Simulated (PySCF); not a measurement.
| atom | x (Å) | y (Å) | z (Å) |
| --- | --- | --- | --- |
| N | -2.3540 | 0.8648 | -1.0391 |
| C | -1.6953 | 0.1634 | -0.4277 |
| C | -0.8787 | -0.7323 | 0.3639 |
| C | 0.3952 | -0.0551 | 0.8056 |
| O | 0.7433 | 0.1070 | 1.9335 |
| C | 1.2680 | 0.4575 | -0.3828 |
| F | 0.8482 | 1.6579 | -0.7954 |
| F | 1.2026 | -0.3726 | -1.4351 |
| F | 2.5484 | 0.5666 | -0.0393 |
| H | -1.4409 | -1.0524 | 1.2454 |
| H | -0.6314 | -1.6021 | -0.2550 |

Geometry: GFN2-xTB.

Method: PySCF, PBE0/def2-SVPD, SCF density, gas phase.

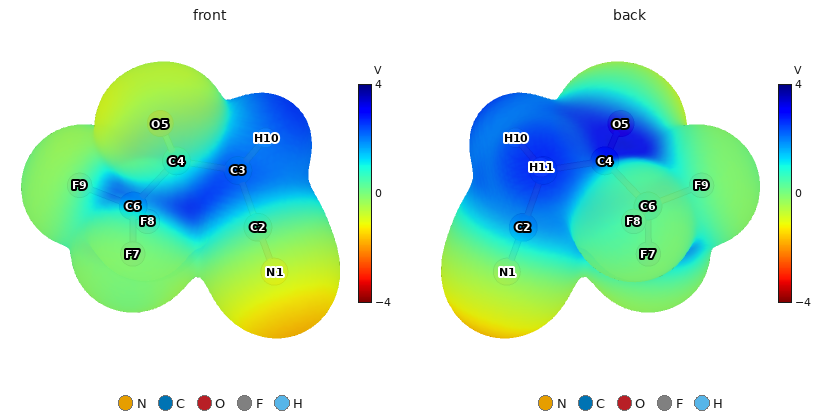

C4H2F3NO (SMILES N#CCC(=O)C(F)(F)F). The electrostatic potential painted on the density surface at 0.004 e/bohr³, seen from the front and from behind; the colour scale runs from red (negative) to blue (positive).

Where is the surface potential most negative and most positive?

Answer. The most negative region (about −1.7 V) lies over N1, the most positive (about +3.1 V) over C4 and C6. N1 is a likely acceptor of a hydrogen bond.

The TDDFT PBE0/def2-SVPD run behind this (11 atoms in its input) needed 42 s of wall time on one thread of Arm Neoverse V1, with a peak memory of 0.84 GiB. The host was shared with other jobs.
